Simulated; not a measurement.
# AlBH7NSi: atomisation energy

Wanted for AlBH7NSi: an atomisation energy.

Computed with an electronic-structure code through its Python package. Level of theory: CAM-B3LYP/def2-SVPD.

### Step 1. The structure

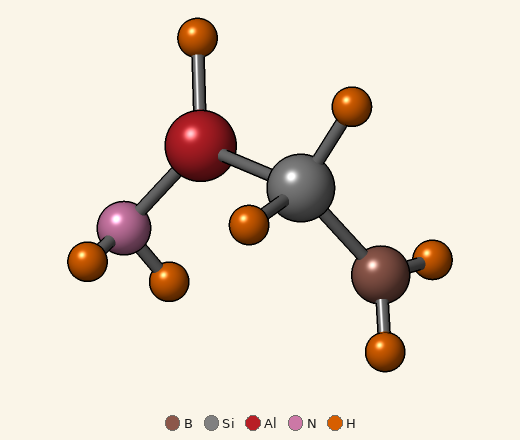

The structure that the script starts from, seen from a chosen angle (boron brown, silicon grey, aluminium red, nitrogen pink, hydrogen orange).

albh7nsi.xyz, read by the script:

```xyz
11

B    -1.11340    1.65310   -0.10610
Si    0.65120    1.06340   -0.36360
Al    0.85210   -1.02970    0.67570
N    -0.15390   -2.47690    0.14860
H    -1.84780    1.88700   -1.07510
H    -1.58640    1.87970    0.97020
H     1.62300    2.02780    0.23740
H     0.97320    0.94350   -1.80610
H     1.96230   -1.21360    1.89680
H    -0.06900   -2.62230   -0.84790
H    -1.22590   -2.16890    0.29050
```

### Step 2. The code

Input file tae_albh7nsi.py:

```python
"""Atomisation energy of AlBH7NSi at the given geometry."""

from collections import Counter

import dft as az

BASIS = "def2-SVPD"
FUNCTIONAL = "cam_b3lyp"


def energy(molecule, charge=0, unpaired=0):
    calc = molecule.calculation().basis(gaussian=BASIS).functional(FUNCTIONAL)
    if charge:
        calc = calc.charge(charge)
    if unpaired:
        calc = calc.spin("collinear", total=unpaired)
    return calc.run().report["free_energy_ev"]

system = az.Crystal.molecule_from_extxyz("albh7nsi.xyz")

# unpaired electrons of the ground-state atoms
unpaired = {"B": 1, "Si": 2, "Al": 1, "N": 3, "H": 1}
counts = Counter(site.symbol for site in system.cartesian_sites)
atom_energy = {s: energy(az.Crystal.molecule().atom(s, (0, 0, 0)), 0, unpaired[s]) for s in counts}
whole = energy(system, 0, 0)
for s, e in atom_energy.items():
    print(f"{s:2s} x{counts[s]}  {e:14.5f} eV")
print(f"AlBH7NSi: {whole:.5f} eV")
split = sum(counts[s] * e for s, e in atom_energy.items()) - whole
print(f"atomisation energy (no zero-point term): {split:.3f} eV, {split / sum(counts.values()):.3f} eV an atom")
```

### Step 3. The calls as engine input

The engine receives this input (first run):

```yaml
crystal:
  periodic: [false, false, false]
  atoms:
    - { symbol: B, position_ang: [0.0, 0.0, 0.0] }
basis:
  gaussian:
    orbitals: def2-SVPD
hamiltonian:
  xc: cam_b3lyp
magnetization:
  spin_polarized: true
  initial_magnetization: 1.0
```

### Step 4. The run

On the command line:

```bash
> python tae_albh7nsi.py
```

The program printed:

```text
B  x1      -669.72712 eV
Si x1     -7871.69183 eV
Al x1     -6592.84521 eV
N  x1     -1483.49618 eV
H  x7       -13.54842 eV
AlBH7NSi: -16746.45989 eV
atomisation energy (no zero-point term): 33.861 eV, 3.078 eV an atom
```

Run time: 8.2 s. Hardware: 1 thread of Arm Neoverse V1, shared host; peak memory 0.36 GiB.

### Step 5. Inputs of later runs

The engine's inputs for some of the other runs:

Run 2, against run 1:

```diff
@@ -4 +4 @@
-    - { symbol: B, position_ang: [0.0, 0.0, 0.0] }
+    - { symbol: Si, position_ang: [0.0, 0.0, 0.0] }
@@ -12 +12 @@
-  initial_magnetization: 1.0
+  initial_magnetization: 2.0
```

Run 3, against run 1:

```diff
@@ -4 +4 @@
-    - { symbol: B, position_ang: [0.0, 0.0, 0.0] }
+    - { symbol: Al, position_ang: [0.0, 0.0, 0.0] }
```

Run 5, against run 1:

```diff
@@ -4 +4 @@
-    - { symbol: B, position_ang: [0.0, 0.0, 0.0] }
+    - { symbol: H, position_ang: [0.0, 0.0, 0.0] }
```

### Step 6. What each run gave

The 6 runs, in the order started:

```csv
run,system,unpaired or total moment,energy (eV),<S²>,SCF cycles,CPU time (s)
1,B,1,-669.7271,0.75,12,0.22
2,Si,2,-7871.6918,2.00,10,0.3
3,Al,1,-6592.8452,0.76,12,0.38
4,N,3,-1483.4962,3.75,12,0.19
5,H,1,-13.5484,0.75,8,0.09
6,AlBH7NSi,not set,-16746.4599,0.00,18,6.6
```

Totals carry meaning only in balanced differences at one level of theory.

### Step 7. What came out

| quantity | value |
| --- | --- |
| atomisation energy, no zero point | 33.861 eV |
| runs compared | 6 |

What this shows: Zero-point motion and spin-orbit terms of the atoms are left out, and both would lower it. 33.861 eV from the electronic energies, without the zero-point term. The geometry is a force-field or estimated start, not a minimum of this method, and the basis set is short of its limit. All parts are taken at fixed geometry, without zero-point energy.
